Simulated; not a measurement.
## Molecular dynamics of CH$_{6}$AlF$_{2}$N (part 2 of 2)

Continued. System: CH$_{6}$AlF$_{2}$N. Method: UKS PBE0/STO-3G. It belongs to a series of runs on one base structure; here: dynamics from the start.

Geometry of the input (Å):
```
Al -0.7764  -0.7445  -0.7096
C  1.0166  -0.5237  0.6969
F  -0.3509  -1.1781  -2.2389
F  -1.9969  -1.5310  0.0655
H  0.2320  0.5436  0.2383
N  -0.6328  1.4419  -0.2717
H  1.8818  0.1402  0.7272
H  0.6920  -0.7052  1.7219
H  1.4336  -1.4736  0.3360
H  -0.2560  2.1032  -0.9357
H  -1.2431  1.9273  0.3701
```

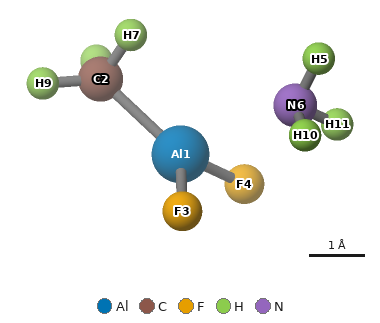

**Figure 1.** The geometry at step 135 of the log (ball-and-stick view, seen at a tilt; atoms are numbered from 1 in the order of the input).

## The program's output, continued
```
md step   111: t =    55.50 fs  T =  1078.9 K  F+E_penalty+E_count = -14454.68747914 eV  E_kin = 1.255079 eV  conserved = -14453.43240046 eV  (25 SCF iters)
md step   112: t =    56.00 fs  T =  1126.9 K  F+E_penalty+E_count = -14454.74406628 eV  E_kin = 1.310923 eV  conserved = -14453.43314336 eV  (26 SCF iters)
md step   113: t =    56.50 fs  T =  1191.6 K  F+E_penalty+E_count = -14454.81988265 eV  E_kin = 1.386214 eV  conserved = -14453.43366864 eV  (27 SCF iters)
md step   114: t =    57.00 fs  T =  1266.4 K  F+E_penalty+E_count = -14454.90742406 eV  E_kin = 1.473204 eV  conserved = -14453.43421973 eV  (27 SCF iters)
md step   115: t =    57.50 fs  T =  1342.9 K  F+E_penalty+E_count = -14454.99769088 eV  E_kin = 1.562240 eV  conserved = -14453.43545077 eV  (27 SCF iters)
md step   116: t =    58.00 fs  T =  1405.5 K  F+E_penalty+E_count = -14455.07205985 eV  E_kin = 1.635072 eV  conserved = -14453.43698820 eV  (27 SCF iters)
md step   117: t =    58.50 fs  T =  1436.3 K  F+E_penalty+E_count = -14455.10824904 eV  E_kin = 1.670914 eV  conserved = -14453.43733550 eV  (26 SCF iters)
md step   118: t =    59.00 fs  T =  1431.3 K  F+E_penalty+E_count = -14455.10087298 eV  E_kin = 1.665086 eV  conserved = -14453.43578674 eV  (27 SCF iters)
md step   119: t =    59.50 fs  T =  1407.5 K  F+E_penalty+E_count = -14455.07098325 eV  E_kin = 1.637411 eV  conserved = -14453.43357228 eV  (27 SCF iters)
md step   120: t =    60.00 fs  T =  1389.6 K  F+E_penalty+E_count = -14455.04917531 eV  E_kin = 1.616619 eV  conserved = -14453.43255641 eV  (26 SCF iters)
md step   121: t =    60.50 fs  T =  1389.6 K  F+E_penalty+E_count = -14455.04975156 eV  E_kin = 1.616524 eV  conserved = -14453.43322761 eV  (27 SCF iters)
md step   122: t =    61.00 fs  T =  1400.0 K  F+E_penalty+E_count = -14455.06322236 eV  E_kin = 1.628690 eV  conserved = -14453.43453251 eV  (27 SCF iters)
md step   123: t =    61.50 fs  T =  1405.5 K  F+E_penalty+E_count = -14455.07034229 eV  E_kin = 1.635070 eV  conserved = -14453.43527200 eV  (27 SCF iters)
md step   124: t =    62.00 fs  T =  1396.2 K  F+E_penalty+E_count = -14455.05934821 eV  E_kin = 1.624298 eV  conserved = -14453.43504972 eV  (26 SCF iters)
md step   125: t =    62.50 fs  T =  1373.9 K  F+E_penalty+E_count = -14455.03251284 eV  E_kin = 1.598341 eV  conserved = -14453.43417173 eV  (26 SCF iters)
md step   126: t =    63.00 fs  T =  1348.8 K  F+E_penalty+E_count = -14455.00225249 eV  E_kin = 1.569061 eV  conserved = -14453.43319197 eV  (27 SCF iters)
md step   127: t =    63.50 fs  T =  1332.9 K  F+E_penalty+E_count = -14454.98317621 eV  E_kin = 1.550616 eV  conserved = -14453.43256014 eV  (27 SCF iters)
md step   128: t =    64.00 fs  T =  1334.8 K  F+E_penalty+E_count = -14454.98528962 eV  E_kin = 1.552802 eV  conserved = -14453.43248773 eV  (27 SCF iters)
md step   129: t =    64.50 fs  T =  1356.4 K  F+E_penalty+E_count = -14455.01077580 eV  E_kin = 1.577901 eV  conserved = -14453.43287490 eV  (27 SCF iters)
md step   130: t =    65.00 fs  T =  1394.4 K  F+E_penalty+E_count = -14455.05552684 eV  E_kin = 1.622218 eV  conserved = -14453.43330872 eV  (26 SCF iters)
md step   131: t =    65.50 fs  T =  1445.7 K  F+E_penalty+E_count = -14455.11512829 eV  E_kin = 1.681790 eV  conserved = -14453.43333859 eV  (26 SCF iters)
md step   132: t =    66.00 fs  T =  1511.0 K  F+E_penalty+E_count = -14455.19086435 eV  E_kin = 1.757809 eV  conserved = -14453.43305531 eV  (26 SCF iters)
md step   133: t =    66.50 fs  T =  1594.0 K  F+E_penalty+E_count = -14455.28763707 eV  E_kin = 1.854320 eV  conserved = -14453.43331665 eV  (26 SCF iters)
md step   134: t =    67.00 fs  T =  1690.4 K  F+E_penalty+E_count = -14455.40147977 eV  E_kin = 1.966547 eV  conserved = -14453.43493261 eV  (26 SCF iters)
md step   135: t =    67.50 fs  T =  1780.2 K  F+E_penalty+E_count = -14455.50848722 eV  E_kin = 2.070945 eV  conserved = -14453.43754188 eV  (26 SCF iters)
md step   136: t =    68.00 fs  T =  1832.0 K  F+E_penalty+E_count = -14455.57077281 eV  E_kin = 2.131243 eV  conserved = -14453.43952992 eV  (26 SCF iters)
md step   137: t =    68.50 fs  T =  1823.4 K  F+E_penalty+E_count = -14455.56036205 eV  E_kin = 2.121185 eV  conserved = -14453.43917730 eV  (26 SCF iters)
md step   138: t =    69.00 fs  T =  1760.2 K  F+E_penalty+E_count = -14455.48394540 eV  E_kin = 2.047706 eV  conserved = -14453.43623935 eV  (26 SCF iters)
md step   139: t =    69.50 fs  T =  1678.7 K  F+E_penalty+E_count = -14455.38552265 eV  E_kin = 1.952937 eV  conserved = -14453.43258573 eV  (26 SCF iters)
md step   140: t =    70.00 fs  T =  1623.0 K  F+E_penalty+E_count = -14455.31886226 eV  E_kin = 1.888144 eV  conserved = -14453.43071860 eV  (26 SCF iters)
md step   141: t =    70.50 fs  T =  1616.0 K  F+E_penalty+E_count = -14455.31141409 eV  E_kin = 1.879957 eV  conserved = -14453.43145723 eV  (26 SCF iters)
md step   142: t =    71.00 fs  T =  1649.1 K  F+E_penalty+E_count = -14455.35196052 eV  E_kin = 1.918439 eV  conserved = -14453.43352193 eV  (26 SCF iters)
md step   143: t =    71.50 fs  T =  1695.9 K  F+E_penalty+E_count = -14455.40813915 eV  E_kin = 1.972917 eV  conserved = -14453.43522210 eV  (26 SCF iters)
md step   144: t =    72.00 fs  T =  1732.6 K  F+E_penalty+E_count = -14455.45143069 eV  E_kin = 2.015603 eV  conserved = -14453.43582795 eV  (26 SCF iters)
md step   145: t =    72.50 fs  T =  1748.0 K  F+E_penalty+E_count = -14455.46918583 eV  E_kin = 2.033548 eV  conserved = -14453.43563820 eV  (26 SCF iters)
md step   146: t =    73.00 fs  T =  1741.5 K  F+E_penalty+E_count = -14455.46131747 eV  E_kin = 2.025961 eV  conserved = -14453.43535683 eV  (26 SCF iters)
md step   147: t =    73.50 fs  T =  1715.1 K  F+E_penalty+E_count = -14455.43068669 eV  E_kin = 1.995290 eV  conserved = -14453.43539691 eV  (26 SCF iters)
md step   148: t =    74.00 fs  T =  1669.2 K  F+E_penalty+E_count = -14455.37732547 eV  E_kin = 1.941797 eV  conserved = -14453.43552876 eV  (25 SCF iters)
md step   149: t =    74.50 fs  T =  1604.7 K  F+E_penalty+E_count = -14455.30185297 eV  E_kin = 1.866857 eV  conserved = -14453.43499586 eV  (26 SCF iters)
these checks for a lower state are left out or cut short: starts, cluster_reference, orbital_swaps, neighbouring_geometries, increment
500 factors; integrals over basis functions are off by at most 6.0e-5 eV
mean field -14455.21595242 eV, -531.2193881540 hartree, gradient 6.6e-6 eV, S^2 0.000000; 0 other end points of the search recorded, 0 dependent functions left out
the calculation of the forces begins
reference -14455.21597152 eV, -531.2193888562 hartree; 25, 25 occupied and 10, 10 virtual orbitals, 500 factors
500 factors; integrals over basis functions are off by at most 6.0e-5 eV
mean field -14455.21595242 eV, -531.2193881540 hartree, gradient 6.6e-6 eV, S^2 0.000000; 1 other end points of the search recorded, 0 dependent functions left out
the calculation of the forces begins
reference -14455.21597152 eV, -531.2193888562 hartree; 25, 25 occupied and 10, 10 virtual orbitals, 500 factors
md step   150: t =    75.00 fs  T =  1532.4 K  F+E_penalty+E_count = -14455.21595242 eV  E_kin = 1.782700 eV  conserved = -14453.43325252 eV  (23 SCF iters)
```

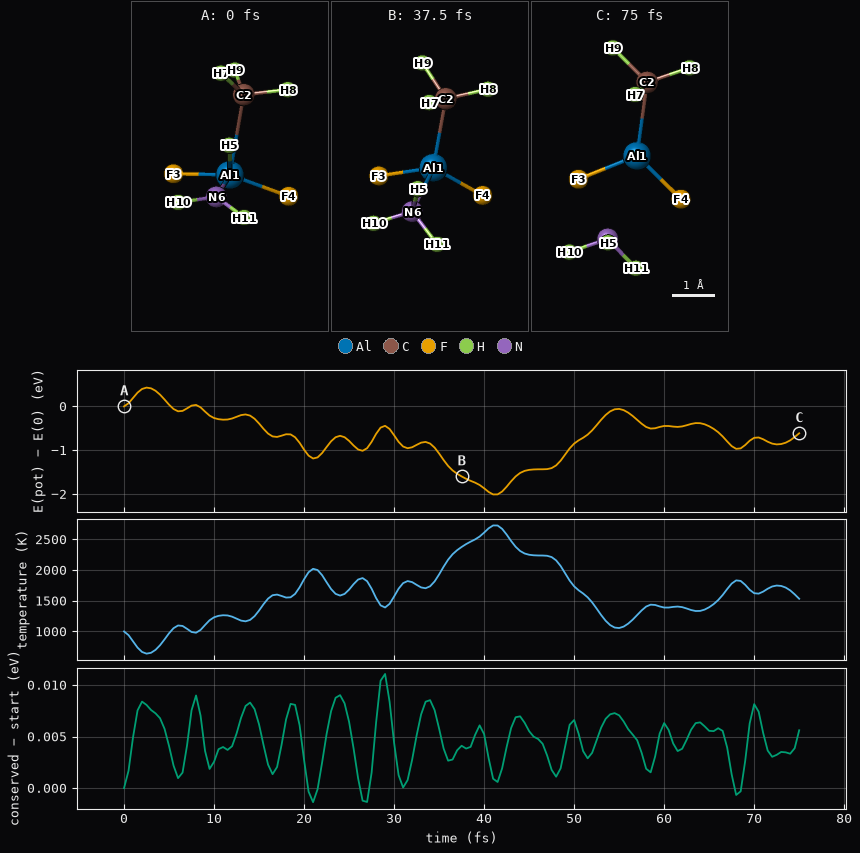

**Figure 2.** Frames of the molecular dynamics (ball-and-stick, seen at an oblique angle) above the curves, on which the letters mark them. The trajectory kept here has 151 frames over 75 fs. The temperature starts at 1000 K, ranges from 638 to 2727 K and averages 1770 K over the second half. The potential energy ends 0.614 eV below its first value. The conserved quantity stays within 0.012 eV. After an unweighted best fit of the last frame on the first, the root-mean-square displacement is 1.01 Å, and H5 has moved furthest (2.11 Å).

```
Total energy: -14455.21597152 eV, -531.2193888562 hartree
Atom 0 at    -0.433720    -1.002730    -0.418086 Å, force     4.107255     0.710194    -1.702886 eV/Å
Atom 1 at     1.131032    -1.380541     0.624613 Å, force     2.685344     5.330838    -0.383051 eV/Å
Atom 2 at    -0.408486    -0.746287    -2.015532 Å, force     0.562581    -0.220603    -0.723044 eV/Å
Atom 3 at    -1.904727    -1.101815    -0.004259 Å, force    -4.487971    -0.601663     1.972892 eV/Å
Atom 4 at    -1.020654     2.398669    -0.343768 Å, force     0.943533     2.680502     1.191608 eV/Å
Atom 5 at    -1.248407     1.543272    -0.796381 Å, force     0.410038    -3.244154    -0.053368 eV/Å
Atom 6 at     1.384671    -0.195384     0.855350 Å, force    -0.844687    -3.087628    -0.328685 eV/Å
Atom 7 at     0.985694    -1.735286     1.652773 Å, force     0.388122    -0.772811    -0.335944 eV/Å
Atom 8 at     2.183171    -1.592933     0.143609 Å, force    -2.760557    -0.713175     1.120938 eV/Å
Atom 9 at    -1.176449     1.716856    -1.812033 Å, force    -0.113637     0.145666    -0.575618 eV/Å
Atom 10 at    -2.249840     1.429165    -0.584133 Å, force    -0.890023    -0.227166    -0.182843 eV/Å
Dipole moment:    -0.186165     0.559985     0.037583 e Å
```

## Trajectory as extended XYZ (Å, eV, eV/Å), 9 of the 151 frames kept, from step=0 to step=150
```
11
Properties=species:S:1:pos:R:3:forces:R:3 step=0 time_fs=0.0 energy=-14454.60220 temperature=1000.0
Al   -0.7764   -0.7445   -0.7096    0.6151   2.5312   0.8743
C     1.0166   -0.5237    0.6969   -1.3098  -0.4382  -0.8991
F    -0.3509   -1.1781   -2.2389   -0.1278   0.2738   0.6119
F    -1.9969   -1.5310    0.0655    0.4839   0.4013  -0.2744
H     0.2320    0.5436    0.2383   -0.7666   2.1809  -0.2847
N    -0.6328    1.4419   -0.2717    1.3398  -6.9588  -0.0675
H     1.8818    0.1402    0.7272    0.2122   0.1639   0.0855
H     0.6920   -0.7052    1.7219    0.0591   0.0441   0.1640
H     1.4336   -1.4736    0.3360   -0.0838  -0.0890  -0.1693
H    -0.2560    2.1032   -0.9357    0.5616   1.1013  -1.0529
H    -1.2431    1.9273    0.3701   -0.9837   0.7893   1.0121
11
Properties=species:S:1:pos:R:3:forces:R:3 step=19 time_fs=9.5 energy=-14454.81221 temperature=1182.1
Al   -0.8191   -0.6605   -0.6793    4.7243   1.4227  -0.8028
C     1.0158   -0.5357    0.6472   -3.6405  -1.3629  -1.9607
F    -0.3387   -1.1972   -2.2113   -0.8257   0.9287   1.6340
F    -1.9429   -1.5460    0.0483   -0.9579  -0.1278   0.5096
H     0.2327    0.9581    0.2927   -0.0197  -0.6199   0.7043
N    -0.6053    1.3493   -0.2821   -1.7850  -3.1035  -0.3077
H     1.9034   -0.0908    0.9847    1.6826   1.6633  -0.0282
H     0.5419   -0.8403    1.5522   -0.4666  -0.5683   1.3320
H     1.3426   -1.4717    0.2063    0.5374  -0.5497  -0.0940
H    -0.3093    2.0187   -0.9446    1.3512   1.8395  -2.6524
H    -1.4485    1.7846    0.0960   -0.6001   0.4779   1.6660
11
Properties=species:S:1:pos:R:3:forces:R:3 step=38 time_fs=19.0 energy=-14455.30560 temperature=1611.6
Al   -0.7384   -0.5499   -0.6623    1.6085  -5.5482   2.5576
C     0.8849   -0.6385    0.5706   -1.8681  -3.0598  -3.2264
F    -0.3581   -1.1781   -2.1218   -0.2380   0.6923  -0.6785
F    -1.9165   -1.5547    0.0442    0.6630   1.7662  -0.7851
H     0.0638    1.2801    0.3805    2.0065  -0.6319   0.5079
N    -0.6398    1.2126   -0.3460   -3.1680   1.5995   3.1827
H     1.6082    0.0723    0.7682    1.6445   2.6120   0.4095
H     0.5805   -1.0348    1.4830   -0.8421  -0.5234   2.5135
H     1.4742   -1.4679    0.1873    0.3525  -0.2869  -0.3375
H    -0.3382    1.7683   -1.0853    1.1566   2.9291  -3.3572
H    -1.3782    1.7095    0.1887   -1.3154   0.4510  -0.7863
11
Properties=species:S:1:pos:R:3:forces:R:3 step=56 time_fs=28.0 energy=-14455.22906 temperature=1544.3
Al   -0.6251   -0.5826   -0.5923   -4.0216  -4.4231   0.1798
C     0.7698   -0.8326    0.4867    2.9457   0.0761  -0.3720
F    -0.3869   -1.1322   -2.0626    0.3115   0.2356  -2.6314
F    -1.8735   -1.4995    0.0154   -0.3670   1.1412  -0.2023
H     0.1226    1.2976    0.1793    0.0349   1.2782   1.5312
N    -0.7323    1.2800   -0.3862   -1.7631  -0.9155   1.0637
H     1.0261    0.1842    0.4671    2.2290   2.1365   0.6770
H     0.6087   -0.9899    1.4926   -0.7066  -1.0058   2.7767
H     1.6811   -1.3397    0.1995    0.0264  -0.4759  -0.2546
H    -0.4852    1.7308   -1.2119    1.1997   1.9284  -3.9734
H    -1.5842    1.7904   -0.0907    0.1111   0.0245   1.2052
11
Properties=species:S:1:pos:R:3:forces:R:3 step=75 time_fs=37.5 energy=-14456.19979 temperature=2376.8
Al   -0.5938   -0.7366   -0.5205    2.5957   1.7399  -2.9843
C     0.8654   -0.9410    0.5367    2.6917   2.0911  -0.4224
F    -0.4066   -1.0695   -2.1000    0.0697   0.5067  -0.7164
F    -1.8653   -1.4047   -0.0141   -4.9795  -1.7971   1.9951
H    -0.2059    1.9149    0.1792    1.6729  -0.0737   0.1182
N    -0.8355    1.4311   -0.4782   -1.4588  -2.4155   4.5968
H     1.2116    0.1007    0.6165    0.2378  -0.0641   0.6243
H     0.6330   -1.2452    1.5180   -0.0781  -0.7608   1.6426
H     1.7755   -1.4285    0.1721   -0.5195  -0.6003   0.0308
H    -0.6674    1.8145   -1.3616    0.4496   1.9393  -3.7604
H    -1.7044    1.8631   -0.0681   -0.6815  -0.5657  -1.1242
11
Properties=species:S:1:pos:R:3:forces:R:3 step=94 time_fs=47.0 energy=-14456.03337 temperature=2232.9
Al   -0.5213   -0.8566   -0.5203    0.2129   1.4712   0.8671
C     1.1019   -0.9706    0.6904   -0.3463  -1.0174  -2.2523
F    -0.4214   -0.9874   -2.1738    0.1119   0.1375   0.9544
F    -2.0245   -1.3612    0.0227    1.2633   0.5208  -0.3225
H    -0.4052    2.2813   -0.0670    0.5484   1.1837   1.8225
N    -0.9370    1.5628   -0.5426   -1.5452  -3.4800   0.4733
H     1.7862   -0.1797    1.1254   -1.0236  -0.7958  -1.1946
H     0.8186   -1.6034    1.5007   -0.7167  -0.2697   1.5488
H     1.6711   -1.7544    0.1051    0.4211   1.4887   0.4396
H    -0.9290    1.9400   -1.4615    0.7265   0.6043  -3.6005
H    -1.9706    1.7032   -0.3889    0.3476   0.1568   1.2642
11
Properties=species:S:1:pos:R:3:forces:R:3 step=112 time_fs=56.0 energy=-14454.74407 temperature=1126.9
Al   -0.4387   -0.9233   -0.5084   -2.4661   1.0683   1.2631
C     1.2386   -1.0927    0.7735    1.5033   0.5992  -2.7901
F    -0.4303   -0.9029   -2.2053    0.2908  -0.1010   2.0380
F    -2.1461   -1.3100    0.0540    4.4870   0.9707  -1.2739
H    -0.7357    2.4137   -0.0915    1.4534   1.7167   0.6053
N    -1.0458    1.6333   -0.6444   -0.7027  -3.9569   3.2195
H     2.0151   -0.3205    1.2314   -2.7387  -1.0079  -1.3544
H     0.8797   -1.6813    1.6151    0.2983  -0.6506   0.2198
H     1.9644   -1.7105    0.0902   -1.5981   0.5579   1.8375
H    -0.9864    1.8262   -1.6146   -0.3047   1.0426  -2.7707
H    -2.0349    1.5644   -0.3112   -0.2225  -0.2390  -0.9939
11
Properties=species:S:1:pos:R:3:forces:R:3 step=131 time_fs=65.5 energy=-14455.11513 temperature=1445.7
Al   -0.4194   -0.9638   -0.4596   -1.5946  -0.1488  -0.2788
C     1.2664   -1.2576    0.7289   -0.1660   1.6557  -0.8740
F    -0.4275   -0.8184   -2.1515    0.3428  -0.2973   2.0274
F    -2.0880   -1.2153    0.0353    3.3619   0.4736  -0.6370
H    -0.9180    2.5092   -0.3313    0.5559   1.9327   1.8275
N    -1.1415    1.6015   -0.7129   -0.7849  -2.5579  -0.5363
H     1.4708   -0.1000    0.9866    0.4139  -3.3916  -0.3839
H     1.0633   -1.7944    1.6757   -0.5454   0.6327  -0.1160
H     2.2183   -1.8548    0.3716   -2.1326   2.1313  -0.0179
H    -1.2148    1.9123   -1.6884    0.6971  -0.2880  -1.9720
H    -2.1820    1.5310   -0.5779   -0.1482  -0.1425   0.9610
11
Properties=species:S:1:pos:R:3:forces:R:3 step=150 time_fs=75.0 energy=-14455.21595 temperature=1532.4
Al   -0.4337   -1.0027   -0.4181    4.1073   0.7102  -1.7029
C     1.1310   -1.3805    0.6246    2.6853   5.3308  -0.3831
F    -0.4085   -0.7463   -2.0155    0.5626  -0.2206  -0.7230
F    -1.9047   -1.1018   -0.0043   -4.4880  -0.6017   1.9729
H    -1.0207    2.3987   -0.3438    0.9435   2.6805   1.1916
N    -1.2484    1.5433   -0.7964    0.4100  -3.2442  -0.0534
H     1.3847   -0.1954    0.8554   -0.8447  -3.0876  -0.3287
H     0.9857   -1.7353    1.6528    0.3881  -0.7728  -0.3359
H     2.1832   -1.5929    0.1436   -2.7606  -0.7132   1.1209
H    -1.1764    1.7169   -1.8120   -0.1136   0.1457  -0.5756
H    -2.2498    1.4292   -0.5841   -0.8900  -0.2272  -0.1828
```

Time and hardware: the PBE0/STO-3G dynamics run behind this (11 atoms in its input) took 8.2 min (wall time) on one thread of Arm Neoverse V1, with a peak memory of 0.13 GiB. The command was `dft run input.yaml --threads 1 --pin off --max-ram 2048MiB --backend cpu --events-out ev --progress --plain --runs-dir out`. The host was shared with other jobs. The program was a development build.
